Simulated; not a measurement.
## Single-point calculation, with input and output: ReS

System: ReS (F-43m, 2 atoms in the cell).
Method: DFT PBEsol, scalar-relativistic, plane waves, PAW, spin-polarised.

The structure was built on a prototype by a generator; it need not be a known phase. Figures and captions count atoms from 1; the log counts them from 0 in places.

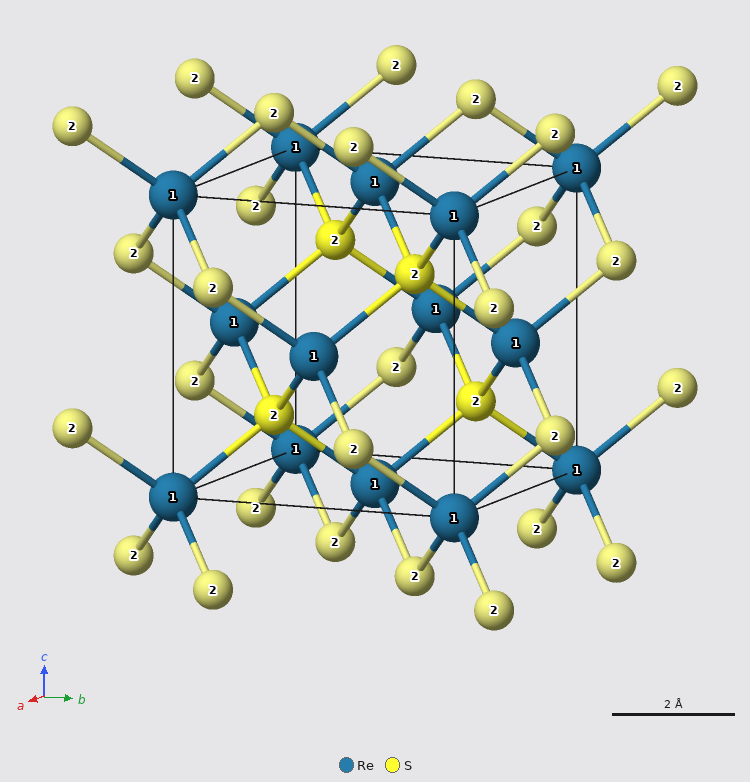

**Figure 1.** The structure as given in the input (ball-and-stick view of the cell 4 times as large as that of the calculation, set on its symmetry axes, seen slightly off an axis; neighbours outside the cell are drawn fainter; atoms are numbered from 1 in the order of the input). An atom can appear more than once, as a periodic image.

Input
```yaml
crystal:
  lattice:
    - [0.0, 2.5152718246, 2.5152718246]
    - [2.5152718246, 0.0, 2.5152718246]
    - [2.5152718246, 2.5152718246, 0.0]
  atoms:
    - { symbol: Re, position: [0.0, 0.0, 0.0], spin: 2.0 }
    - { symbol: S, position: [0.25, 0.25, 0.25] }
basis:
  ecutwfc: 420
kpoints:
  mp_grid: { grid: [6, 6, 6] }
hamiltonian:
  xc: pbesol
scf:
  occupations: { method: gaussian, width: 0.1 }
  lower_state_search: "off"
output:
  forces: true
  stress: true
  eigenvalues: true
  populations: true
magnetization:
  spin_polarized: true
```

Machine: 1 thread of Intel Xeon (Granite Rapids), 32 GiB of memory available, shared host.

Run as:
```bash
dft run input.yaml --threads 1 --pin off --max-ram 2560MiB --backend cpu --events-out ev --progress --plain --runs-dir out
```

The program's output
```
Engine: dft, x86_64-unknown-linux-gnu
Pseudopotentials: kind: paw
Pseudopotential: Re, paw, valence charge 15, recommended cutoff 420 eV (normal), Re.paw
Pseudopotential: S, paw, valence charge 6, recommended cutoff 420 eV (normal), S.paw
Functional definition: PBEsol
  exchange = pbesol_x
  correlation = pbesol_c
Crystal: 2 atoms, lattice volume = 31.826 Å³
Basis set: ecut = 420 eV, 609 PW (Γ), exchange–correlation on 48×48×48 points (8 copies of the dense FFT grid, shifted against one another)
Bands: 16, of which v1, the nominal top of the filled ones, is band 11 counted from 1 (10 counted from 0)
Symmetry: 24 space group operations
Space group: F-43m (ITA 216), of the structure as read, at distance tolerance 3.2e-5 Å
Magnetic group: BNS 216.74 (UNI 1576), of the structure as read, at distance tolerance 3.2e-5 Å
k-points: 16 of 216 (time reversal used)
Non-local potential: Re, projectors of the file, l = 0: 3, l = 1: 2, l = 2: 2, l = 3: 1
Non-local potential: S, projectors of the file, l = 0: 2, l = 1: 2, l = 2: 2
PAW form: soft (Blöchl's): semilocal exchange-correlation on the pseudo side does not see the compensation charge
PAW frozen core: Re, regenerated for the run's functional, and the local potential with it (the file was generated under x = pbe(κ = 0.804, μ = 0.2195149727645171), c = pbe(β = 0.06672455060314922))
PAW frozen core: S, regenerated for the run's functional, and the local potential with it (the file was generated under x = pbe(κ = 0.804, μ = 0.2195149727645171), c = pbe(β = 0.06672455060314922))
PAW one-centre angular grid: Re, 590 points (default); XC on 64 Gauss nodes
PAW one-centre angular grid: S, 110 points (default); XC on 64 Gauss nodes
Initial density: superposition of atomic densities (chi_scale 0.1, normalization cell)
Starting moments: Σ|m| = 2 μB on 1 of 2 sites
Initial wavefunctions: pseudopotential atomic-orbital guess
Functional: x = pbesol(κ = 0.804, μ = 0.12345679012345678), c = pbesol(β = 0.046)
iter 1 solved again at ethr=3.05e-3 eV; its pass at ethr=3.10e-3 eV (dr2=6.40e-1 eV) is discarded
SCF iter   1: F=—  HF=-11621.290207 eV  |F-HF|=—  |Δ(HF+E_count)|=         —  Δρ=7.12e-2 (↑7.12e-2 ↓7.09e-2)  dr2=6.42e-1  dr2_m=1.22e0  M=0.408 μB ∫|m|=0.489 μB  β_m=0.30  ethr=3.05e-3  ⟨swp⟩=1.0  Hψ=3575  notcnv=0
preconditioner: auto → Kerker (q_TF=auto, 2.546 Å⁻¹)  [metal: Δε(μ)=0.068 eV  Ē_g=11.614 eV  σ=0.100 eV  W_gap=0.34  n_scr=14 (ndim 8)  ℏωp=23.7 eV  f_vac=0.000  D(μ)=1.36/eV (n_scr^D=14)]
spin=Collinear: Kerker preconditioning applied to the charge; magnetization (m = ρ↑ − ρ↓) channel mixes plain (no charge-response kernel on spin).
SCF iter   2: F=—  HF=-11621.366410 eV  |F-HF|=—  |Δ(HF+E_count)|=   7.62e-2  Δρ=5.16e-2 (↑5.16e-2 ↓5.13e-2)  dr2=3.86e-1  dr2_m=6.31e-1  M=0.398 μB ∫|m|=0.450 μB  β_m=0.30  ethr=3.05e-3  ⟨swp⟩=1.0  Hψ=512  notcnv=0
SCF iter   3: F=—  HF=-11621.317971 eV  |F-HF|=—  |Δ(HF+E_count)|=   4.84e-2  Δρ=3.34e-2 (↑3.31e-2 ↓3.34e-2)  dr2=8.22e-3  dr2_m=3.19e-1  M=0.395 μB ∫|m|=0.428 μB  β_m=0.30  ethr=1.84e-3  ⟨swp⟩=2.3  Hψ=849  notcnv=0
SCF iter   4: F=—  HF=-11621.361515 eV  |F-HF|=—  |Δ(HF+E_count)|=   4.35e-2  Δρ=2.45e-2 (↑2.42e-2 ↓2.45e-2)  dr2=5.39e-3  dr2_m=1.71e-1  M=0.370 μB ∫|m|=0.393 μB  β_m=0.30  ethr=3.91e-5  ⟨swp⟩=1.6  Hψ=708  notcnv=0
SCF iter   5: F=—  HF=-11621.386123 eV  |F-HF|=—  |Δ(HF+E_count)|=   2.46e-2  Δρ=1.83e-2 (↑1.81e-2 ↓1.83e-2)  dr2=2.00e-4  dr2_m=9.64e-2  M=0.328 μB ∫|m|=0.346 μB  β_m=0.30  ethr=2.57e-5  ⟨swp⟩=2.3  Hψ=660  notcnv=0
SCF iter   6: F=—  HF=-11621.400654 eV  |F-HF|=—  |Δ(HF+E_count)|=   1.45e-2  Δρ=1.40e-2 (↑1.39e-2 ↓1.40e-2)  dr2=7.46e-5  dr2_m=5.69e-2  M=0.284 μB ∫|m|=0.299 μB  β_m=0.30  ethr=9.51e-7  ⟨swp⟩=2.5  Hψ=811  notcnv=0
SCF iter   7: F=—  HF=-11621.409952 eV  |F-HF|=—  |Δ(HF+E_count)|=   9.30e-3  Δρ=1.09e-2 (↑1.09e-2 ↓1.08e-2)  dr2=8.28e-6  dr2_m=3.44e-2  M=0.245 μB ∫|m|=0.258 μB  β_m=0.30  ethr=3.55e-7  ⟨swp⟩=2.0  Hψ=844  notcnv=0
Mixer restart at iter 7: flushing history
spin-set hold released at iteration 7 (site moments contracting): the magnetisation degrees of freedom join the quasi-Newton model from the next iteration; the mixer history was flushed
SCF iter   8: F=—  HF=-11621.416025 eV  |F-HF|=—  |Δ(HF+E_count)|=   6.07e-3  Δρ=8.54e-3 (↑8.54e-3 ↓8.49e-3)  dr2=6.65e-6  dr2_m=2.11e-2  M=0.213 μB ∫|m|=0.224 μB  β_m=0.62  ethr=3.94e-8  ⟨swp⟩=3.2  Hψ=963  notcnv=0
SCF iter   9: F=—  HF=-11621.428081 eV  |F-HF|=—  |Δ(HF+E_count)|=   1.21e-2  Δρ=1.48e-3 (↑1.48e-3 ↓1.43e-3)  dr2=1.03e-6  dr2_m=6.16e-4  M=0.088 μB ∫|m|=0.091 μB  β_m=0.82  ethr=3.17e-8  ⟨swp⟩=4.2  Hψ=1315  notcnv=0
SCF iter  10: F=—  HF=-11621.429156 eV  |F-HF|=—  |Δ(HF+E_count)|=   1.08e-3  Δρ=6.22e-4 (↑6.22e-4 ↓6.13e-4)  dr2=1.34e-7  dr2_m=1.11e-4  M=0.041 μB ∫|m|=0.042 μB  β_m=0.91  ethr=4.89e-9  ⟨swp⟩=3.2  Hψ=1245  notcnv=0
SCF iter  11: F=—  HF=-11621.429407 eV  |F-HF|=—  |Δ(HF+E_count)|=   2.50e-4  Δρ=9.57e-5 (↑8.68e-5 ↓9.57e-5)  dr2=2.75e-8  dr2_m=2.42e-6  M=0.005 μB ∫|m|=0.005 μB  β_m=0.96  ethr=6.39e-10  ⟨swp⟩=4.1  Hψ=1332  notcnv=0
SCF iter  12: F=—  HF=-11621.429403 eV  |F-HF|=—  |Δ(HF+E_count)|=   3.53e-6  Δρ=2.28e-5 (↑2.28e-5 ↓2.07e-5)  dr2=7.65e-9  dr2_m=1.37e-7  M=-0.001 μB ∫|m|=0.001 μB  β_m=0.94  ethr=1.31e-10  ⟨swp⟩=8.8  Hψ=2776  notcnv=0
iter 13 did not close the SCF: its close was put off for a magnetic moment that had not settled (scf_convergence_deferred on its scf_iter line)
SCF iter  13: F=-11621.429403 eV  HF=-11621.429403 eV  |F-HF|=2.22e-9  |Δ(HF+E_count)|=   2.58e-7  Δρ=4.87e-6 (↑3.56e-6 ↓4.87e-6)  dr2=1.69e-9  dr2_m=5.02e-9  M=-0.000 μB ∫|m|=0.000 μB  β_m=0.85  ethr=3.64e-11  ⟨swp⟩=4.1  Hψ=1549  notcnv=0
iter 14 did not close the SCF: its close was put off for a magnetic moment that had not settled (scf_convergence_deferred on its scf_iter line)
SCF iter  14: F=-11621.429403 eV  HF=-11621.429403 eV  |F-HF|=1.38e-10  |Δ(HF+E_count)|=   9.34e-9  Δρ=8.85e-7 (↑7.62e-7 ↓8.85e-7)  dr2=8.69e-11  dr2_m=1.78e-10  M=-0.000 μB ∫|m|=0.000 μB  β_m=0.92  ethr=8.06e-12  ⟨swp⟩=1.0  Hψ=1471  notcnv=0
SCF iter  15: F=-11621.429403 eV  HF=-11621.429403 eV  |F-HF|=1.27e-11  |Δ(HF+E_count)|=  3.51e-10  Δρ=2.34e-7 (↑2.14e-7 ↓2.34e-7)  dr2=8.82e-12  dr2_m=1.33e-11  M=0.000 μB ∫|m|=0.000 μB  ethr=1.00e-12  ⟨swp⟩=1.0  Hψ=1443  notcnv=0
WARN: the starting moments were not kept: the SCF closed with an absolute magnetisation of 1.3e-5 μB, where they sum to 2 μB in size (1 site). That is at most 0.1 of that sum. Measured as dr2_m measures the in/out step, that magnetisation stands 4.2e-11 eV from none, at or under the dr2_threshold of 1.0e-7 eV: it is no larger than a step whose dr2_m would equal this threshold. The system may hold no moment; this SCF shows only that its start led to no more than that. To try another start: raise the starting moments (crystal.atoms[].spin, magnetization.per_species, magnetization.initial_magnetization, or on a non-collinear deck that types none of these the spinor_matrix: blocks that start its atoms; where the total moment is fixed, keep their sum and leave initial_magnetization as it is; typed ones take the place of any that the run laid by itself, positive ones on a crystal's lanthanoids without a Hubbard term where scf.initial_density.shell_occupations: [] is typed) or, if the notice of its spin-set hold's release reads "site moments contracting" or "site moments show no strong build", lengthen the hold (scf.mixing.spin_hold: { on: { confirm: 4 } }). Each may lead to a state that holds a moment. A second SCF, from the converged charge density, with the starting moments and any scf.initial_density.shell_occupations laid on it anew, would have followed, and was not run: the deck does not ask for one (magnetization.retry_lost_moments is false, the default). To let it run, set magnetization.retry_lost_moments: true and run the deck again, where that key's refused combinations let it; where memory then withholds it, that run's warning says so.
SCF 1 converged in 15 iterations: F = -11621.429403 eV  dr2 = 8.82e-12
  greatest PAW one-centre occupation: 0.999 electrons in one spin orbital (limit 2), on the Re atom at site 0 (counted from 0), in its partial waves of l = 0
```

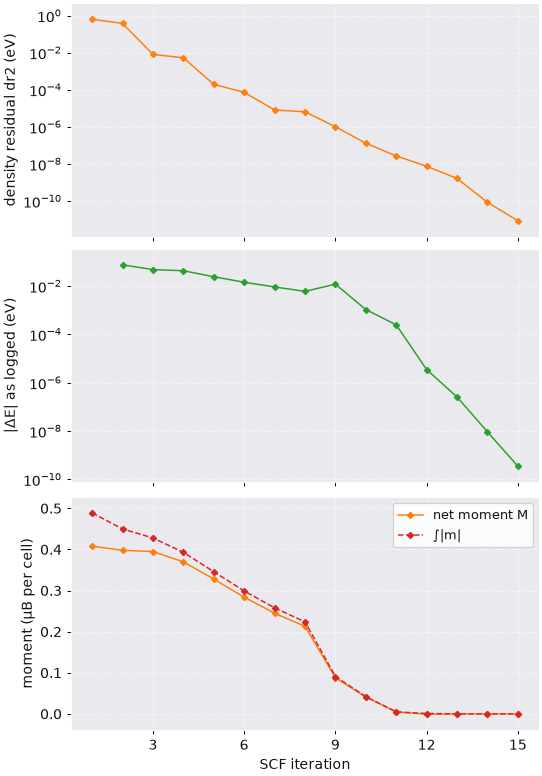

**Figure 2.** Convergence of the self-consistent field: density residual dr2, size of the energy change and magnetic moment against the SCF iteration. The residual falls at every step. The net moment goes from 0.4 to 0.0 μB per cell, and ∫|m| falls to zero.

```
SCF converged after 15 iterations
Magnetization: 0.0000 μB (10.5000 up, 10.5000 down)
Absolute magnetization: 0.0000 μB (∫|ρ↑−ρ↓|, with the PAW one-centre terms)
Spin contamination: 0.0000 ħ² per cell (⟨S²⟩ above its minimum at these occupations)
Per-site moments (μB) at R_I (Å): [(6.77087083268276e-6, 0.8985443352298202), (6.193036911927758e-7, 0.8985443352298202)]
Free energy (F): -11621.429403 eV
Harris-Foulkes:  -11621.429403 eV  (|F-HF|=1.27e-11)
Internal energy: -11621.417915 eV  (E = F + TS)
E sigma→0 (E₀):  -11621.423659 eV
Entropy (-TS):   -0.011489 eV (-5.744 meV/atom)
Fermi energy:    15.713228 eV
--- Per-component energies (eV) ---
  E_band       = -153.769683
  E_kinetic    = 661.801884
  E_local      = -1308.488462  (includes V_loc(G=0)·N_el)
  E_nonlocal   = 82.058907
  E_hartree    = 479.262241
  E_xc         = -500.194377
  E_vxc        = -395.308145  (∫ρ·V_xc dr)
  E_paw        = -9116.888685  (= ΣΔE_a)
  E_vpaw       = -152.358273  (= ΣTr[D̂ρ^β])
  E_aug_tail   = -0.000077  (compensation charges beyond the density's cutoff)
  E_ewald      = -1919.264555
  E_core_change = 0.295211  (= ΣΔE_core)
  E_smearing   = -0.011489  (= −TS)
  E_closure    = 0.000000  (closes the sum)
  Σ components = -11621.429403   (vs F -11621.429403, Δ=0.00e0)
--- Forces (eV/Å), atoms counted from 1 ---
  atom   1  Re    -0.00000000     0.00000000     0.00000000
  atom   2  S     -0.00000000     0.00000000     0.00000000
  max |Σ_I F_I| component: 2.87e-16 eV/Å
--- Stress (GPa, compression-positive) ---
       21.214551       0.000000       0.000000
        0.000000      21.214551      -0.000000
        0.000000      -0.000000      21.214551
  P = ⅓ Tr σ = 21.2146 GPa (212.146 kbar)
--- Band table (eV; the first three rows and the last of 32) ---
  k-point 0 ↑: bands = ["-63.7183", "-25.7755", "-25.7755", "-25.7755", "-0.6686", "8.9322", "8.9322", "8.9322", "14.3403", "14.3403", "17.3418", "21.0690", "21.0690", "21.0690", "24.8100", "24.8100"]
  k-point 1 ↑: bands = ["-63.7174", "-25.8066", "-25.7801", "-25.7801", "-0.3469", "8.5952", "9.1132", "9.1132", "14.2073", "14.2073", "18.3088", "20.0082", "21.1396", "21.1396", "23.0689", "24.6539"]
  k-point 2 ↑: bands = ["-63.7157", "-25.8683", "-25.7892", "-25.7892", "0.3239", "8.2984", "9.4117", "9.4117", "14.4392", "14.4392", "16.5912", "19.6970", "19.6970", "20.0822", "23.3204", "25.7141"]
  k-point 15 ↓: bands = ["-63.7136", "-25.8828", "-25.8356", "-25.8204", "1.1468", "8.0571", "9.7676", "10.8801", "12.6887", "14.2278", "15.7151", "16.9576", "18.4790", "24.2277", "24.7370", "25.4603"]
--- Löwdin populations: 2 sites ---
  site symbol       q [e]    m [muB]
     0     Re     14.9983     0.0000
     1      S      5.6532     0.0000
  spilling = 0.016597 (of n_electrons = 21.000000)
```

File populations.tsv
```
# site	symbol	l	j	q_up	q_dn
# orbitals = lowdin
# n_electrons = 21.000000
# spilling = 0.016597
0	Re	0_5S	-	0.982166	0.982166
0	Re	0_6S	-	0.314174	0.314173
0	Re	1_5P	-	2.987050	2.987050
0	Re	2_5D	-	3.215764	3.215753
1	S	0_3S	-	0.767351	0.767351
1	S	1_3P	-	2.059229	2.059228
```

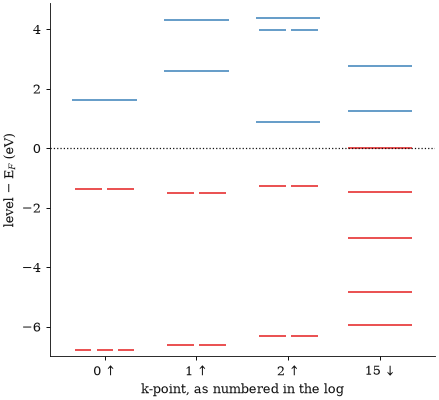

**Figure 3.** Kohn–Sham levels near the Fermi level (dotted) at the few k-points that the log prints; levels within 0.02 eV of each other stand side by side. The system is metallic on the full mesh.

Summary

```csv
quantity,value
outcome,converged
space group (tolerance 0.01 Å),F-43m (216)
electrons treated,21
free energy,−11621.4294 eV
Fermi energy,15.713 eV
gap on the k-point mesh,none (metallic)
net moment of the cell,0.00 μB
integrated absolute moment,0.00 μB
pressure,21.21 GPa
largest force (length of the vector),under 0.001 eV/Å
wall time,3.4 s
peak memory,0.35 GiB
```

The program warns: some starting moments were not kept. Spin–orbit coupling is left out, which matters for Re. The cell is under a pressure of 21 GPa at this level, so it is not at its equilibrium volume.
